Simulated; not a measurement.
**Single-point calculation of C₃H₉BO₃**

The run: single-point calculation of C₃H₉BO₃, SMILES COB(OC)OC. Method and program: B2PLYP/def2-SVP, RKS.

The geometry was optimised with PBE0/def2-SVP.

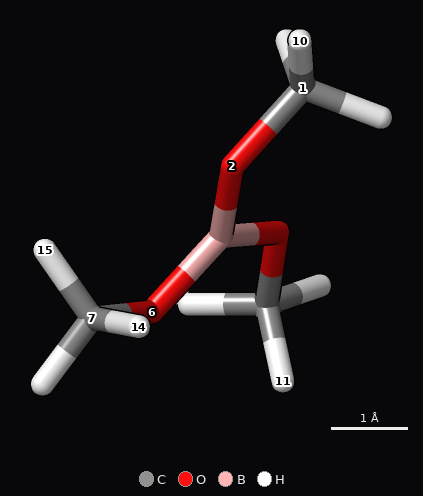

Figure 1. The structure (stick view, seen at a tilt; atoms are numbered from 1 in the order of the input). Bond lengths as drawn: B–O 1.36 Å, C–H 1.10 Å and C–O 1.40 Å.

### Input
```yaml
crystal:
  periodic: [false, false, false]
  atoms:
    - {symbol: C, position_ang: [0.493287, -0.643708, -2.263930]}
    - {symbol: O, position_ang: [-0.170911, 0.176783, -1.339127]}
    - {symbol: B, position_ang: [-0.000781, -0.000584, -0.000022]}
    - {symbol: O, position_ang: [0.823506, -0.982979, 0.457205]}
    - {symbol: C, position_ang: [1.013006, -1.180962, 1.833605]}
    - {symbol: O, position_ang: [-0.652890, 0.806087, 0.881813]}
    - {symbol: C, position_ang: [-1.506080, 1.824815, 0.430317]}
    - {symbol: H, position_ang: [1.589009, -0.569731, -2.163760]}
    - {symbol: H, position_ang: [0.217287, -1.704402, -2.141958]}
    - {symbol: H, position_ang: [0.210933, -0.321877, -3.276974]}
    - {symbol: H, position_ang: [1.438365, -0.287757, 2.320834]}
    - {symbol: H, position_ang: [0.067087, -1.422878, 2.346266]}
    - {symbol: H, position_ang: [1.710469, -2.020404, 1.969397]}
    - {symbol: H, position_ang: [-0.971650, 2.559057, -0.195292]}
    - {symbol: H, position_ang: [-2.342614, 1.423643, -0.165843]}
    - {symbol: H, position_ang: [-1.918023, 2.344898, 1.307458]}
basis:
  gaussian: {orbitals: def2-SVP}
hamiltonian: {xc: {name: B2PLYP}}
correlation: {frozen_orbitals: {B: 1, C: 1, H: 0, O: 1}}
```

Run as:
```bash
dft run in.yaml --threads 8 --pin off --max-ram 17400MiB --events-out events.jsonl --progress --plain --runs-dir runs
```

### The program's output
```
Functional definition: B2PLYP
  name "B2PLYP"
  parameter a = 0.53
  parameter c = 0.27
  exchange = (1 - a)*b88_x + a*exact_x
  correlation = (1 - c)*lyp_c + c*(mp2_os + mp2_ss)
1434 factors; integrals over basis functions are off by at most 1.4e-3 eV
mean field evaluation 1: about -10045.5587 eV, gradient 5.2e1 eV
mean field evaluation 2: about -10046.4147 eV, gradient 5.3e1 eV
mean field evaluation 4: about -10051.7016 eV, gradient 4.4e0 eV
mean field evaluation 8: about -10051.7573 eV, gradient 2.7e-1 eV
mean field evaluation 16: about -10051.7574 eV, gradient 1.4e-5 eV
mean field -10051.75742556 eV, -369.3952720634 hartree, gradient 3.6e-6 eV, S^2 0.000000; 0 other end points of the search recorded, 0 dependent functions left out
7 core orbitals not correlated: weight in the atoms' cores, before any rotation towards them, 1.000 or more for the frozen orbitals, at most 0.000 for the correlated occupied ones
reference -10051.75760795 eV, -369.3952787661 hartree; 21, 21 occupied and 115, 115 virtual orbitals, 1434 factors
second order -34.71885303 eV of doubles, -0.00000000 eV of singles
Total energy: -10061.13169827 eV, -369.7397702313 hartree
```

### Results in brief

```csv
quantity,value
outcome,converged
total energy,−369.739770 hartree
SCF energy,−369.395279 hartree
basis functions,143
SCF solution under orbital rotations,stable
hardware,"8 threads of Arm Neoverse V2, 24 GiB of memory available, shared host"
wall time,1.6 s (CPU time 11 s)
peak memory,0.35 GiB
```
